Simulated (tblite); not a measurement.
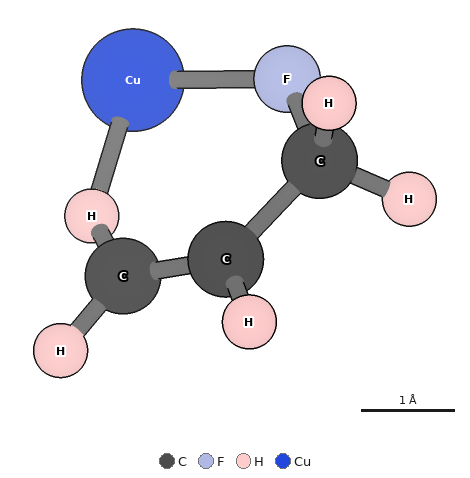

*The input geometry (ball-and-stick view, seen at a tilt). Sticks mark near contacts.*

## Frequency calculation, with input and output: C3H5CuF (charge +1)

The run: frequency calculation of C3H5CuF, charge +1. Method and program: GFN2-xTB harmonic vibrations, gas phase (tblite 0.8.0).

Input file:
```
{"job": {"kind": "ir", "xc": "GFN2-xTB", "basis": "xTB"}, "charge": 1, "multiplicity": 1}
C      0.941687     0.407958     0.798118
C      0.336802    -0.009593    -0.295555
C     -1.105367    -0.337677    -0.468477
F     -1.839600    -0.143285     0.727034
H      0.429247     0.575490     1.779463
H      1.995092     0.619881     0.825888
H      0.907272    -0.150109    -1.204019
H     -1.576373     0.305206    -1.218302
H     -1.246028    -1.388126    -0.740789
Cu    -1.185601     0.513880     2.578758
```

The first line tells a small driver script what to run in tblite; the rest is the geometry in Å.

Machine: 1 CPU thread, shared host.

Launched with:
```bash
OMP_NUM_THREADS=1 python <driver script> task.json out
```

Log:
```
mode    cm-1     km/mol
  1      17.6      6.16
  2     111.2      7.72
  3     129.1     10.26
  4     215.9      8.97
  5     362.3     18.25
  6     522.5      9.62
  7     597.3      8.44
  8     864.7     29.67
  9     878.9     64.98
 10     928.2      0.57
 11     941.5     11.98
 12     975.3     19.64
 13    1048.9     46.64
 14    1158.0      4.70
 15    1227.5      3.19
 16    1279.1      0.94
 17    1367.5      1.58
 18    1380.2     32.75
 19    1715.4     10.81
 20    2583.8    431.28
 21    2952.9      3.17
 22    2959.5      3.23
 23    3073.4      2.73
 24    3144.4      8.54
ZPE 182.041  H(298)-E 202.205  G(298)-E 98.674 kJ/mol  S 347.24 J/(mol K)
```

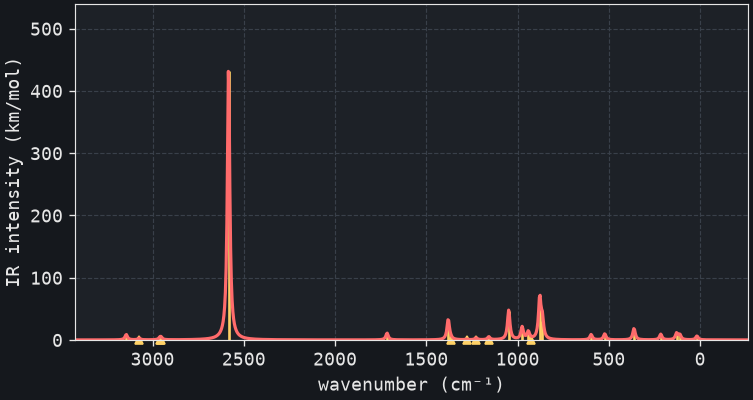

*Harmonic infrared spectrum, unscaled: sticks (degenerate modes added up, dark ones marked on the axis) with a Lorentzian envelope of 16 cm⁻¹ full width, scaled to the tallest stick.*

24 modes from 18 to 3144 cm⁻¹, none imaginary. The strongest line is at 2584 cm⁻¹ (431 km/mol).

Summary:

| quantity | value |
| --- | --- |
| outcome | converged |
| total energy | −465.8252 eV |
| zero-point energy | 43.5090 kcal/mol |
| peak memory | 0.67 GiB |

Time and hardware: the GFN2-xTB harmonic vibrations run behind this (10 atoms in its input) took 0.45 s (wall time) on one thread of Arm Neoverse N1. The machine was shared, so the time is rough.
